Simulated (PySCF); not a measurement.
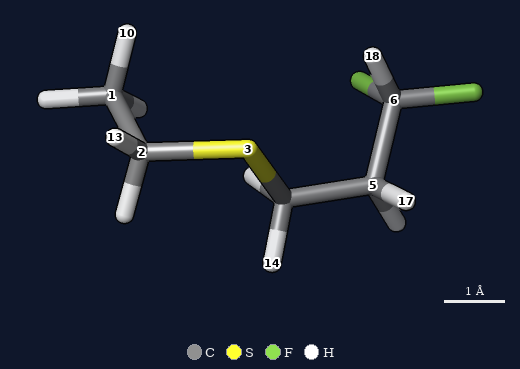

**Figure 1.** The input geometry (stick view, seen at a tilt; atoms are numbered from 1 in the order of the input). Bond lengths as drawn: C–C 1.51 to 1.52 Å, C–F 1.35 to 1.36 Å, C–H 1.10 Å and C–S 1.81 to 1.82 Å.

## C5H10F2S: NMR shielding calculation

- system: C5H10F2S
- method: GIAO PBE0/pcSseg-1 NMR shielding, non-relativistic, IEF-PCM dichloromethane (PySCF 2.14.0)

The geometry comes from this level: PBE0-D3(BJ)/def2-SVP. It belongs to a series of runs on one base structure; here: solvent dichloromethane. Figures and captions count atoms from 1; the log counts them from 0 in places.

Input
```
{"job": {"kind": "nmr", "xc": "PBE0", "basis": "pcSseg-1", "solvent": "dichloromethane", "pop": true}, "charge": 0, "multiplicity": 1}
C      2.440508     0.750223     0.007286
C      2.102387    -0.321067    -1.011806
S      0.394680    -0.277066    -1.622029
C     -0.492671    -0.921835    -0.170963
C     -1.981729    -0.648334    -0.295090
C     -2.329279     0.814679    -0.179581
F     -1.966200     1.271666     1.045674
F     -3.666542     0.977109    -0.298365
H      1.829912     0.655658     0.918113
H      2.267664     1.753663    -0.408395
H      3.497493     0.676750     0.309778
H      2.308419    -1.332857    -0.624628
H      2.715141    -0.203496    -1.919437
H     -0.311331    -2.004595    -0.086151
H     -0.110560    -0.438886     0.741651
H     -2.526731    -1.169689     0.508717
H     -2.374077    -1.025150    -1.253107
H     -1.828929     1.443563    -0.935303
```

The first line tells a small driver script what to run in PySCF; the rest is the geometry in Å.

Launched with:
```bash
OMP_NUM_THREADS=1 python <driver script> task.json out
```

What the program printed
```
coarse grid: 15432 points
cycle   1  E = -793.6733009054  dE =  7.574e-01  |g| = 6.758e-01  |ddm| = 3.610e+00
cycle   2  E = -793.6261601538  dE =  4.714e-02  |g| = 9.028e-01  |ddm| = 8.812e-01
cycle   3  E = -793.7538258528  dE = -1.277e-01  |g| = 6.083e-02  |ddm| = 4.870e-01
cycle   4  E = -793.7544261230  dE = -6.003e-04  |g| = 2.927e-02  |ddm| = 7.126e-02
cycle   5  E = -793.7546100707  dE = -1.839e-04  |g| = 4.523e-03  |ddm| = 2.434e-02
cycle   6  E = -793.7546144192  dE = -4.349e-06  |g| = 1.876e-03  |ddm| = 6.581e-03
final grid: 144720 points
cycle   7  E = -793.8179454931  dE = -4.188e-05  |g| = 1.101e-02  |ddm| = 2.807e-02
cycle   8  E = -793.8179282435  dE =  1.725e-05  |g| = 1.426e-02  |ddm| = 2.017e-02
cycle   9  E = -793.8179741162  dE = -4.587e-05  |g| = 8.791e-04  |ddm| = 1.118e-02
cycle  10  E = -793.8179742344  dE = -1.183e-07  |g| = 2.380e-04  |ddm| = 7.883e-04
cycle  11  E = -793.8179742430  dE = -8.568e-09  |g| = 6.742e-05  |ddm| = 1.969e-04
cycle  12  E = -793.8179742440  dE = -1.005e-09  |g| = 1.687e-05  |ddm| = 6.519e-05
cycle  13  E = -793.8179742441  dE = -6.321e-11  |g| = 3.504e-06  |ddm| = 1.652e-05
```

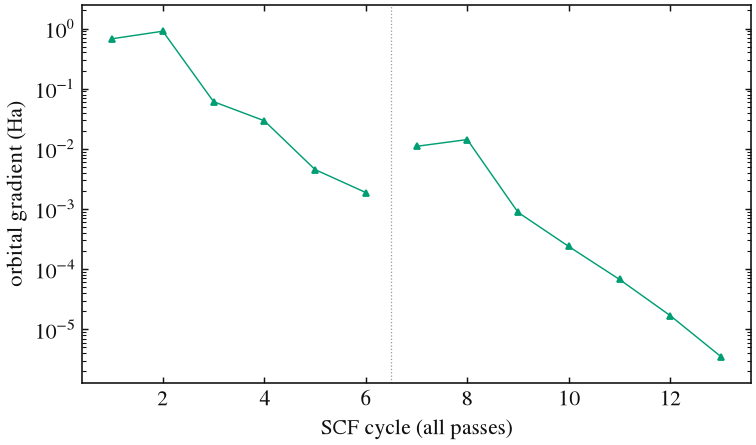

**Figure 2.** Convergence of the self-consistent field: orbital gradient against the SCF cycle. The dotted line marks the change from a coarse to the final integration grid. The first 6 cycles use a coarse grid, the final grid takes over at cycle 7, and the field converges after 13 cycles in all.

```
converged SCF energy = -793.8179742441

GIAO shielding tensors (ppm)
atom      isotropic    diamagn.    paramagn.     s11        s22        s33       span
  0 C      168.976     248.099     -79.123    146.537    174.345    186.045     39.509
  1 C      154.044     249.723     -95.679    138.957    150.615    172.560     33.603
  2 S      538.401    1058.481    -520.080    409.949    459.486    745.768    335.820
  3 C      156.563     252.835     -96.272    132.679    163.292    173.718     41.038
  4 C      150.345     249.525     -99.180    137.138    149.678    164.220     27.081
  5 C       65.498     244.790    -179.292     44.075     67.128     85.292     41.217
  6 F      320.854     476.437    -155.584    234.686    340.272    387.602    152.916
  7 F      319.465     467.310    -147.845    212.419    341.460    404.517    192.098
  8 H       29.798      31.041      -1.243     24.731     30.506     34.157      9.426
  9 H       30.342      29.596       0.746     26.470     28.420     36.135      9.665
 10 H       29.945      27.383       2.562     24.885     26.830     38.120     13.235
 11 H       28.763      30.357      -1.594     22.952     27.982     35.355     12.402
 12 H       28.913      29.141      -0.228     22.484     27.508     36.749     14.265
 13 H       28.533      31.416      -2.883     22.365     27.515     35.720     13.355
 14 H       28.648      33.210      -4.562     23.479     29.751     32.714      9.235
 15 H       29.167      28.623       0.544     24.756     27.801     34.943     10.187
 16 H       29.481      29.211       0.270     24.707     29.185     34.551      9.845
 17 H       25.031      28.860      -3.828     21.535     26.211     27.348      5.814
```

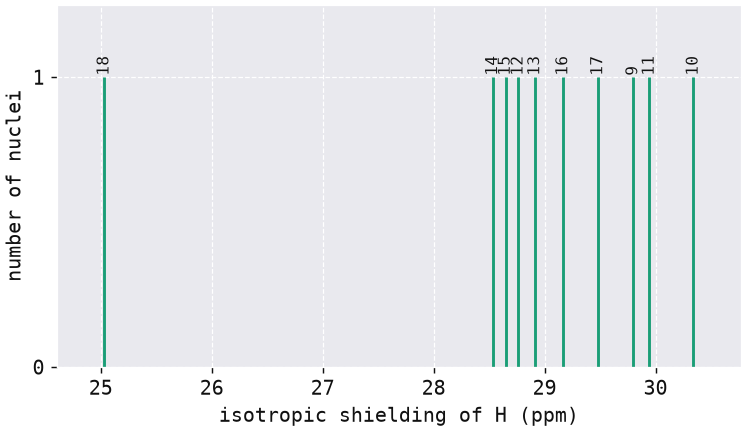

**Figure 3.** Isotropic shieldings of the hydrogen nuclei in this fixed geometry, labelled by atom number; shielding grows to the right, so chemical shift grows to the left. The least shielded is H18 (25.0 ppm), the most shielded H10 (30.3 ppm).

Summary

```tsv
quantity	value
outcome	converged
total energy	−793.817974 hartree
HOMO	−6.52 eV
LUMO	0.97 eV
dipole moment	3.12 D
isotropic shielding, C	65.5 to 169.0 ppm
isotropic shielding, S	538.4 ppm
isotropic shielding, F	319.5 to 320.9 ppm
isotropic shielding, H	25.0 to 30.3 ppm
hardware	1 CPU thread, shared host
wall time	33 s
peak memory	1 GiB
```

Hardware: one thread of Intel Xeon Platinum 8488C. The machine was shared with other jobs.
